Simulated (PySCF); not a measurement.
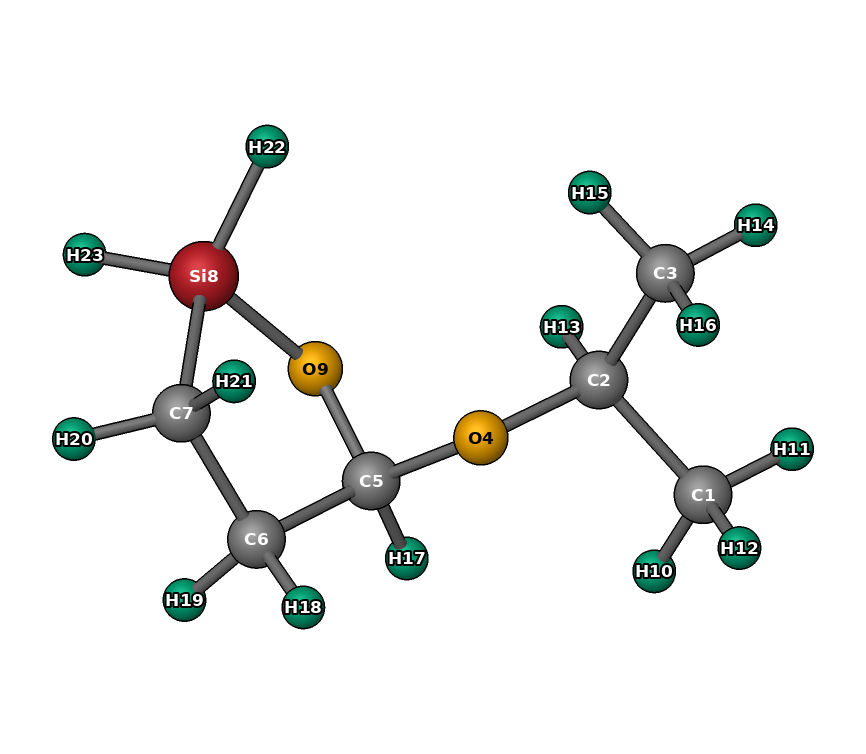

The questions are on Hirshfeld charges. The computed structure is the end point of a GFN2-xTB optimisation. No frequency run is at hand to confirm it as a minimum. Properties computed with PBE0/pcSseg-1, gas phase (PySCF 2.14.0).

Which atom carries the highest charge (most positive or least negative)?

Answer. Si8 (0.40 e).

And the lowest?

Answer. O9 (−0.24 e).

List the Hirshfeld charges.

| atom | value (e) |
| --- | --- |
| C1 | −0.13 |
| C2 | 0.05 |
| C3 | −0.12 |
| O4 | −0.13 |
| C5 | 0.11 |
| C6 | −0.08 |
| C7 | −0.17 |
| Si8 | 0.40 |
| O9 | −0.24 |
| H10 | 0.04 |
| H11 | 0.04 |
| H12 | 0.04 |
| H13 | 0.03 |
| H14 | 0.04 |
| H15 | 0.04 |
| H16 | 0.04 |
| H17 | 0.03 |
| H18 | 0.04 |
| H19 | 0.04 |
| H20 | 0.04 |
| H21 | 0.04 |
| H22 | −0.08 |
| H23 | −0.08 |

The geometry is semi-empirical. Around Si such bond lengths and angles can be off by a tenth of an ångström or more and by several degrees, and values that hang on the shape move with them.

Timing: the PBE0/pcSseg-1 NMR shielding run behind this (23 atoms in its input) needed 48 s on one thread of Arm Neoverse V2, with a peak memory of 1.1 GiB. The host was shared with other jobs, which can slow a run.
